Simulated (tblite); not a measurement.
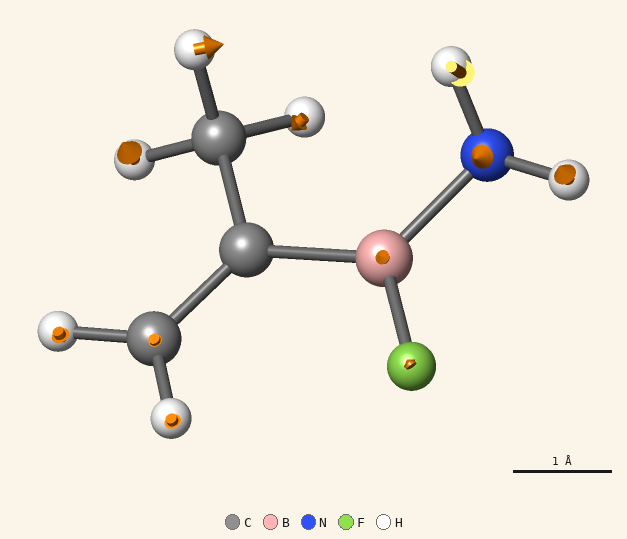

A relaxation of C$_{3}$H$_{7}$BFN. The starting structure is drawn; orange arrows show the displacements, at their true length. The two geometries are superimposed by the best rigid fit.

Style: ball-and-stick. Shown at a tilt.

Theory: GFN2-xTB geometry optimisation, gas phase in tblite. 

Which element moves most?

Answer. Hydrogen: up to 0.66 Å, against 0.31 Å for nitrogen.

What happened in the run?

Answer. The atom that moves furthest after the best rigid fit is an H atom (0.66 Å). Largest moves by element: H 0.66 Å, N 0.31 Å, B 0.12 Å, C 0.10 Å, F 0.09 Å. Some distances before and after: B–N 1.513 → 1.389 Å, B–F 1.451 → 1.344 Å, H–N 1.049 → 1.003 Å, C–H 1.122 → 1.088 Å. Bond angles that change, for instance: B–N–H 107.5° → 124.3°, B–N–H 107.5° → 122.0°, H–N–H 107.2° → 113.7°. Groups turn about C–C by about 20°. The energy falls by 0.869 eV in 75 geometry steps. The run took 0.23 s on 1 thread of Arm Neoverse V2, on a shared host.
